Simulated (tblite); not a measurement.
**Geometry relaxation of C5H12N2Si**

C5H12N2Si, SMILES C=CN1CCCN1[SiH3], computed with GFN2-xTB geometry optimisation, gas phase (tblite 0.8.0).

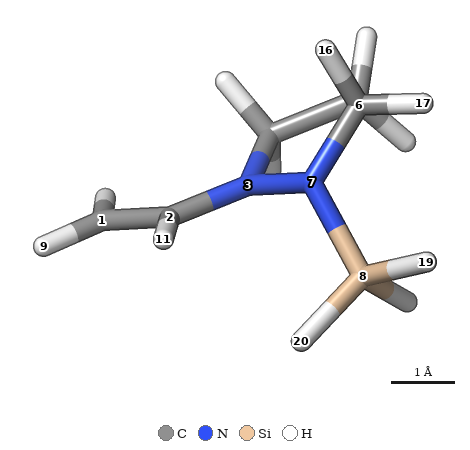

*The structure as given in the input (stick view, seen at a tilt; atoms are numbered from 1 in the order of the input).*

**The input**
```
{"job": {"kind": "relax", "xc": "GFN2-xTB", "basis": "xTB"}, "charge": 0, "multiplicity": 1}
C      2.980000     0.031700    -0.287900
C      1.788100     0.623100    -0.059700
N      0.547500     0.039500    -0.022300
C      0.285400    -1.390300     0.017800
C     -1.192400    -1.482100     0.371800
C     -1.464100    -0.144700     1.040600
N     -0.610600     0.834300     0.321200
Si    -1.242300     1.793300    -0.970200
H      3.889900     0.615900    -0.270700
H      3.049700    -1.024400    -0.499700
H      1.773100     1.685600     0.156000
H      0.509500    -1.890900    -0.924200
H      0.877400    -1.860100     0.830900
H     -1.420400    -2.336700     1.002000
H     -1.787200    -1.560600    -0.552100
H     -1.135600    -0.187100     2.103000
H     -2.524000     0.114500     1.052300
H     -1.670300     0.873100    -2.071100
H     -2.439500     2.516600    -0.458600
H     -0.219300     2.760200    -1.433100
```

The first line tells a small driver script what to run in tblite; the rest is the geometry in Å.

Run on 1 CPU thread, shared host.

Command:
```bash
OMP_NUM_THREADS=1 python <driver script> task.json out
```

**The program's output**
```
step      E/eV     max force
  0    -663.34707    1.617
  1    -663.41223    0.701
  2    -663.43252    0.396
  3    -663.45620    0.411
  4    -663.47697    0.380
  5    -663.48589    0.337
  6    -663.49526    0.252
  7    -663.50328    0.302
  8    -663.50965    0.208
  9    -663.51358    0.176
 10    -663.51674    0.200
 11    -663.51965    0.150
 12    -663.52247    0.139
 13    -663.52477    0.127
 14    -663.52657    0.112
 15    -663.52816    0.095
 16    -663.52951    0.087
 17    -663.53043    0.064
 18    -663.53104    0.049
 19    -663.53162    0.055
 20    -663.53239    0.077
 21    -663.53344    0.085
 22    -663.53460    0.078
 23    -663.53569    0.083
 24    -663.53675    0.091
 25    -663.53805    0.090
 26    -663.53975    0.101
 27    -663.54173    0.097
 28    -663.54363    0.086
 29    -663.54542    0.104
 30    -663.54732    0.100
 31    -663.54940    0.115
 32    -663.55145    0.103
 33    -663.55333    0.091
 34    -663.55521    0.108
 35    -663.55720    0.108
 36    -663.55895    0.097
 37    -663.56008    0.066
 38    -663.56074    0.056
 39    -663.56131    0.053
 40    -663.56191    0.059
 41    -663.56247    0.062
 42    -663.56295    0.059
 43    -663.56340    0.064
 44    -663.56386    0.056
 45    -663.56429    0.052
 46    -663.56464    0.048
 47    -663.56492    0.049
 48    -663.56522    0.048
 49    -663.56564    0.050
 50    -663.56607    0.048
 51    -663.56645    0.039
 52    -663.56678    0.038
 53    -663.56712    0.042
 54    -663.56745    0.034
 55    -663.56775    0.033
 56    -663.56802    0.031
 57    -663.56824    0.029
 58    -663.56841    0.028
 59    -663.56856    0.023
 60    -663.56870    0.030
 61    -663.56888    0.035
 62    -663.56906    0.031
 63    -663.56924    0.030
 64    -663.56939    0.028
 65    -663.56955    0.030
 66    -663.56975    0.037
 67    -663.56998    0.031
 68    -663.57025    0.040
 69    -663.57059    0.045
 70    -663.57103    0.051
 71    -663.57154    0.053
 72    -663.57197    0.047
 73    -663.57228    0.045
 74    -663.57255    0.036
 75    -663.57283    0.041
 76    -663.57309    0.042
 77    -663.57326    0.027
 78    -663.57338    0.028
 79    -663.57349    0.027
 80    -663.57359    0.030
 81    -663.57370    0.024
 82    -663.57383    0.023
 83    -663.57391    0.028
 84    -663.57402    0.026
 85    -663.57412    0.025
 86    -663.57424    0.023
 87    -663.57439    0.032
 88    -663.57460    0.037
 89    -663.57481    0.026
 90    -663.57499    0.028
 91    -663.57515    0.028
 92    -663.57533    0.042
 93    -663.57552    0.037
 94    -663.57565    0.019
 95    -663.57572    0.024
 96    -663.57579    0.022
 97    -663.57585    0.018
 98    -663.57590    0.014
 99    -663.57592    0.010
```

**Trajectory as extended XYZ (Å, eV, eV/Å), 5 of the 100 frames kept, from step=0 to step=99**
```
20
Properties=species:S:1:pos:R:3:forces:R:3 step=0 energy=-663.34707
C     2.9800    0.0317   -0.2879   -0.8880   0.1680   0.1030
C     1.7881    0.6231   -0.0597    0.4780  -0.3310   0.2180
N     0.5475    0.0395   -0.0223    0.2720   0.3560  -0.1600
C     0.2854   -1.3903    0.0178    0.2220   0.2330   0.6040
C    -1.1924   -1.4821    0.3718   -0.3540  -0.0150  -0.6540
C    -1.4641   -0.1447    1.0406    0.4250   0.6600   0.5360
N    -0.6106    0.8343    0.3212   -0.0440  -1.5000   0.6010
Si   -1.2423    1.7933   -0.9702   -0.5530   0.2080  -0.6590
H     3.8899    0.6159   -0.2707   -0.2920  -0.2060  -0.0550
H     3.0497   -1.0244   -0.4997    0.1020   0.1560   0.0380
H     1.7731    1.6856    0.1560   -0.1780  -0.0900  -0.0760
H     0.5095   -1.8909   -0.9242    0.1440   0.0950  -0.1080
H     0.8774   -1.8601    0.8309    0.0500   0.1790  -0.3440
H    -1.4204   -2.3367    1.0020   -0.0160   0.0230   0.0730
H    -1.7872   -1.5606   -0.5521    0.0820   0.0300   0.2570
H    -1.1356   -0.1871    2.1030    0.0290   0.0840  -0.4190
H    -2.5240    0.1145    1.0523    0.1820   0.1990  -0.2470
H    -1.6703    0.8731   -2.0711    0.1210   0.4210   0.1330
H    -2.4395    2.5166   -0.4586    0.4180  -0.2840  -0.0380
H    -0.2193    2.7602   -1.4331   -0.1980  -0.3870   0.1990
20
Properties=species:S:1:pos:R:3:forces:R:3 step=25 energy=-663.53805
C     2.9269    0.0077   -0.2212   -0.0190   0.0090  -0.0230
C     1.7654    0.6278   -0.0079    0.0280   0.0000   0.0060
N     0.5346    0.0504   -0.0833    0.0330   0.0180  -0.0810
C     0.3000   -1.3763    0.0023    0.0580   0.0300  -0.0370
C    -1.1772   -1.4829    0.3824    0.0060  -0.0210  -0.0100
C    -1.4126   -0.1290    1.0551   -0.0250  -0.0080  -0.0090
N    -0.6323    0.7824    0.2515    0.0230   0.0160  -0.0250
Si   -1.2947    1.7552   -1.0240   -0.0310  -0.0130  -0.0230
H     3.8508    0.5573   -0.2002   -0.0640  -0.0580   0.0260
H     2.9829   -1.0426   -0.4511    0.0350   0.0560   0.0490
H     1.7236    1.6919    0.1842   -0.0020  -0.0470   0.0140
H     0.5239   -1.8609   -0.9524    0.0010  -0.0350  -0.0290
H     0.9455   -1.8117    0.7754    0.0210  -0.0260   0.0020
H    -1.3879   -2.3318    1.0262    0.0170  -0.0160   0.0640
H    -1.7975   -1.5554   -0.5101   -0.0170  -0.0020  -0.0520
H    -1.0149   -0.1424    2.0779   -0.0200   0.0200   0.0160
H    -2.4593    0.1587    1.0703   -0.0430   0.0560   0.0510
H    -1.7561    1.0498   -2.2289   -0.0070  -0.0380   0.0150
H    -2.4290    2.4251   -0.3949    0.0150   0.0280   0.0250
H    -0.1972    2.6374   -1.4053   -0.0080   0.0300   0.0200
20
Properties=species:S:1:pos:R:3:forces:R:3 step=50 energy=-663.56607
C     2.9188   -0.0315   -0.0821    0.0200   0.0010   0.0040
C     1.7469    0.5944   -0.0076    0.0250  -0.0060   0.0250
N     0.5233    0.0394   -0.2840    0.0310   0.0010  -0.0130
C     0.2974   -1.3882   -0.1107   -0.0090   0.0150   0.0020
C    -1.1413   -1.4898    0.4073   -0.0060   0.0170   0.0220
C    -1.3405   -0.1026    1.0284   -0.0160  -0.0240   0.0040
N    -0.6255    0.7689    0.1267   -0.0100  -0.0320   0.0020
Si   -1.3591    1.7876   -1.0619   -0.0200  -0.0300  -0.0050
H     3.8338    0.5000    0.1007   -0.0090   0.0030  -0.0240
H     3.0066   -1.0715   -0.3418    0.0030   0.0100   0.0230
H     1.6855    1.6507    0.2163    0.0160  -0.0130   0.0090
H     0.4416   -1.9174   -1.0577   -0.0230   0.0290   0.0050
H     1.0090   -1.7888    0.6229   -0.0070   0.0100  -0.0190
H    -1.2695   -2.2998    1.1222   -0.0020   0.0090  -0.0150
H    -1.8378   -1.6272   -0.4216    0.0090   0.0150   0.0330
H    -0.8753   -0.0590    2.0241   -0.0040  -0.0220  -0.0420
H    -2.3848    0.1900    1.1101    0.0050  -0.0040  -0.0010
H    -1.9094    1.1110   -2.2446   -0.0120  -0.0100  -0.0040
H    -2.4298    2.4508   -0.3220   -0.0140   0.0170   0.0020
H    -0.2949    2.6936   -1.4786    0.0230   0.0130  -0.0110
20
Properties=species:S:1:pos:R:3:forces:R:3 step=74 energy=-663.57255
C     2.9274   -0.0410    0.0145    0.0150  -0.0130  -0.0090
C     1.7567    0.5896    0.0438    0.0170   0.0130   0.0090
N     0.5364    0.0630   -0.2986    0.0120   0.0050  -0.0110
C     0.2749   -1.3653   -0.2055    0.0020  -0.0060  -0.0010
C    -1.1251   -1.4738    0.4150   -0.0120   0.0140   0.0120
C    -1.3027   -0.0851    1.0373   -0.0110   0.0040   0.0080
N    -0.6138    0.7847    0.1136   -0.0130   0.0060   0.0070
Si   -1.3903    1.7563   -1.0882   -0.0240  -0.0070  -0.0180
H     3.8365    0.4871    0.2318   -0.0080   0.0110   0.0050
H     3.0257   -1.0804   -0.2401    0.0020  -0.0190  -0.0160
H     1.6991    1.6441    0.2736   -0.0030   0.0190   0.0230
H     0.3201   -1.8219   -1.1983    0.0080  -0.0110  -0.0090
H     1.0262   -1.8398    0.4339    0.0200   0.0120  -0.0040
H    -1.1889   -2.2747    1.1481   -0.0280  -0.0090  -0.0200
H    -1.8759   -1.6305   -0.3598   -0.0110  -0.0080   0.0200
H    -0.8062   -0.0432    2.0168   -0.0020   0.0090  -0.0160
H    -2.3425    0.2122    1.1484   -0.0070  -0.0120   0.0140
H    -2.0241    1.0374   -2.2057    0.0250   0.0050   0.0160
H    -2.4193    2.4819   -0.3436    0.0200  -0.0090   0.0080
H    -0.3195    2.6103   -1.5910   -0.0040  -0.0060  -0.0180
20
Properties=species:S:1:pos:R:3:forces:R:3 step=99 energy=-663.57592
C     2.9308   -0.0403    0.0384    0.0010  -0.0010   0.0030
C     1.7598    0.5869    0.1005   -0.0020  -0.0010  -0.0050
N     0.5446    0.0836   -0.2978   -0.0040   0.0020  -0.0030
C     0.2630   -1.3444   -0.2456    0.0050   0.0000   0.0000
C    -1.1230   -1.4543    0.4116    0.0050   0.0040  -0.0010
C    -1.2814   -0.0698    1.0498   -0.0030   0.0000   0.0030
N    -0.6050    0.8028    0.1181   -0.0050   0.0010   0.0050
Si   -1.4029    1.7222   -1.1119   -0.0050   0.0000   0.0000
H     3.8342    0.4713    0.3116    0.0080  -0.0060   0.0000
H     3.0325   -1.0572   -0.2954    0.0050  -0.0010  -0.0020
H     1.6971    1.6219    0.4079   -0.0010  -0.0030   0.0010
H     0.2719   -1.7685   -1.2540   -0.0010   0.0040  -0.0030
H     1.0285   -1.8478    0.3525    0.0050  -0.0010   0.0050
H    -1.1743   -2.2641    1.1361   -0.0030   0.0080  -0.0030
H    -1.8955   -1.6017   -0.3435    0.0020   0.0000   0.0060
H    -0.7620   -0.0357    2.0169   -0.0010   0.0010  -0.0010
H    -2.3171    0.2303    1.1878   -0.0050  -0.0030  -0.0050
H    -2.0745    0.9520   -2.1699   -0.0020   0.0000   0.0000
H    -2.3969    2.4980   -0.3717    0.0000  -0.0010  -0.0010
H    -0.3348    2.5255   -1.6954    0.0010  -0.0020   0.0030
```

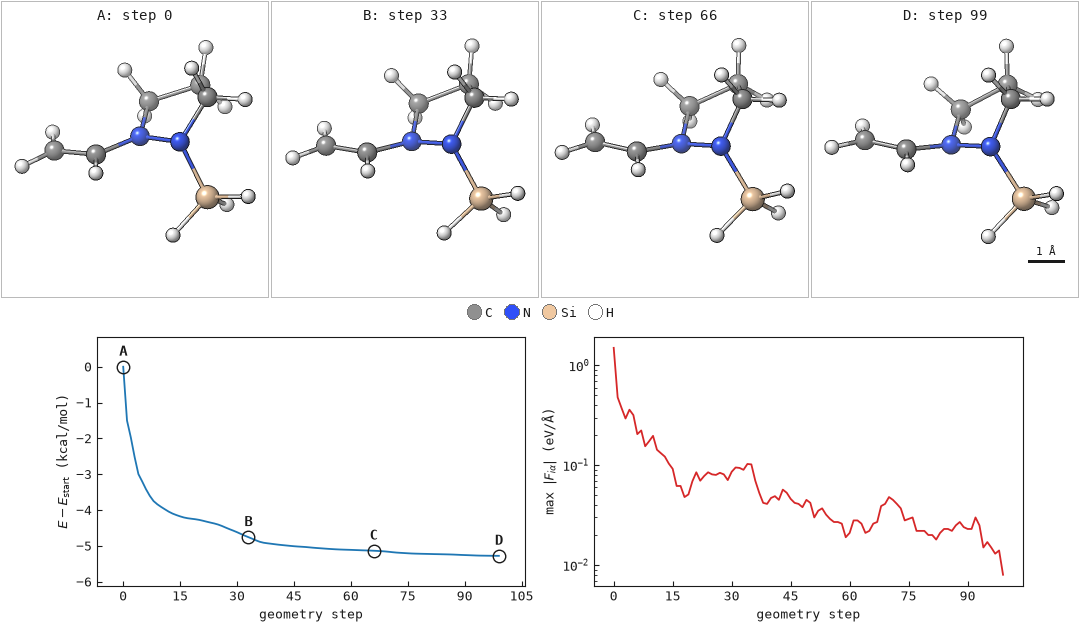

*Frames of the relaxation (ball-and-stick view, seen at a tilt) above the curves, on which the letters mark them (steps are counted from 0).*

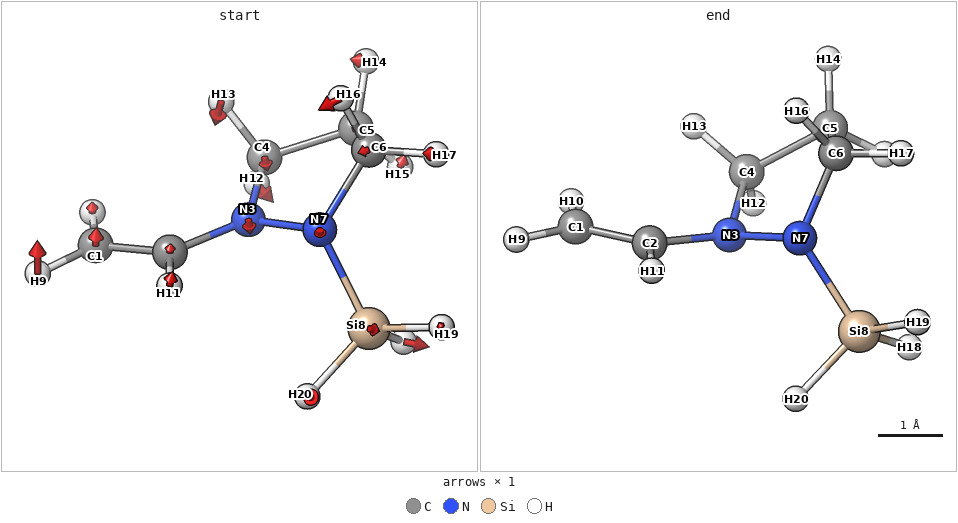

*Before (left) and after (right) the relaxation, at one scale (ball-and-stick view, seen at a tilt). The red arrows give the displacements, at true length.*

The atom that moves furthest after the best rigid fit is H9 (0.59 Å). By element the largest moves are H 0.59 Å, C 0.33 Å, N 0.28 Å, Si 0.23 Å. Distances before and after: C6–N7 1.485 → 1.445 Å, N3–N7 1.446 → 1.418 Å, Si8–H19 1.489 → 1.462 Å, Si8–H18 1.497 → 1.471 Å. Among the angles that change: N7–Si8–H18 108.2° → 116.3°, N7–Si8–H20 110.1° → 103.8°, C2–N3–C4 125.6° → 121.3°. Over 99 geometry steps the energy falls by 5.28 kcal/mol. The largest force component goes from 1.5 to 0.008 eV/Å. (Atoms are counted from 1 in the order of the input.)

**Summary**

| quantity | value |
| --- | --- |
| outcome | converged |
| total energy | −663.5759 eV |
| peak memory | 0.18 GiB |
